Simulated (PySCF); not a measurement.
## Electronic structure of C$_{4}$H$_{9}$F$_{3}$Si$_{2}$ in real space

Input

```
{"job": {"kind": "nmr", "xc": "PBE0", "basis": "pcSseg-1"}, "charge": 0, "multiplicity": 1}
C      2.841723    -0.059038     0.373703
Si     1.646409    -0.202787    -1.065852
C     -0.015468     0.616438    -0.656636
C     -1.079895     0.132664     0.008537
Si    -2.638463     1.164686     0.290810
C     -1.093983    -1.271778     0.546463
F      0.121891    -1.707287     0.907835
F     -1.571895    -2.138849    -0.348757
F     -1.876074    -1.355108     1.633366
H      2.447499    -0.592604     1.250208
H      3.817587    -0.493331     0.108168
H      2.998628     0.995538     0.646591
H      2.175181     0.555847    -2.242298
H      1.443993    -1.622248    -1.476939
H     -0.114974     1.646711    -1.027235
H     -2.766498     1.559184     1.724528
H     -3.853739     0.395194    -0.106742
H     -2.505989     2.387563    -0.553691
```

Launched as:

```sh
OMP_NUM_THREADS=1 python probes_run.py task.json out
```

Geometry: PBE0-D3(BJ)/def2-SVP.

The calculation used PBE0/pcSseg-1, SCF density, gas phase, non-relativistic (PySCF).

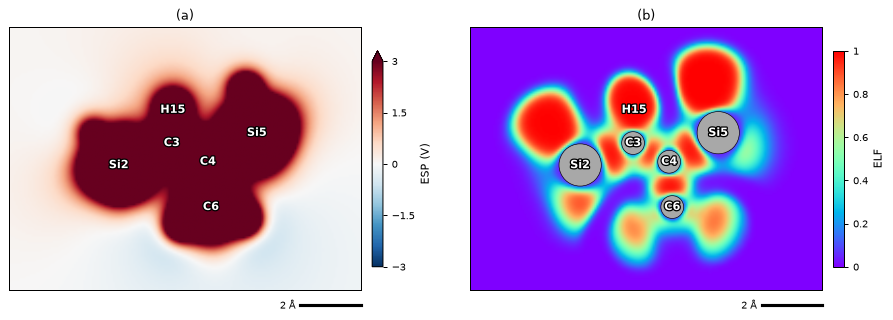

Figure 1. (a) electrostatic potential; (b) ELF on the plane of atoms C3, C4 and C6. Grey discs cover the atomic cores in the ELF map.

Q: Interpret the plot.

A: The section cuts through Si, C and H sites. C–C (1.35 Å): the ELF peaks at about 0.90 between the atoms; a short, multiple covalent bond. C–Si (1.90 Å): the ELF peaks at about 1 between the atoms, as expected for a shared electron pair. C–H (1.10 Å): the ELF climbs to about 1 towards the hydrogen, as it does in any bond to H; an ordinary covalent bond to hydrogen. C–C (1.50 Å): the ELF peaks at about 1 between the atoms: a covalent bond. The ELF also peaks beside F7 and F9, away from the bonds: lone-pair regions. In this plane, outside the dense part of the molecule, the potential is most negative (−0.6 V) near F9, which lies off the plane.

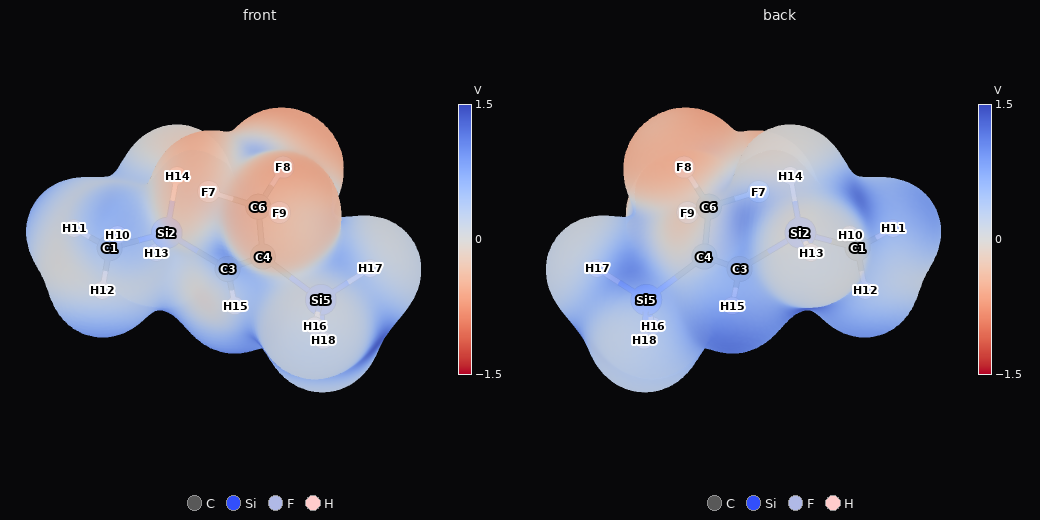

Figure 2. The electrostatic potential painted on the density surface at 0.002 e/bohr³, seen from the front and from behind; the colour scale runs from red (negative) to blue (positive).

Q: Where is the surface potential most negative and most positive?

A: The most negative region (about −0.6 V) lies over F8 and F9, the most positive (about +1.2 V) over Si2 and Si5.

Q: How polar is the molecule by this calculation?

A: Its dipole moment is 2.01 D.

The PBE0/pcSseg-1 NMR shielding run behind this (18 atoms in its input) took 94 s (wall time) on one thread of Arm Neoverse N1, with a peak memory of 1 GiB. The host was shared with other jobs, which can slow a run.
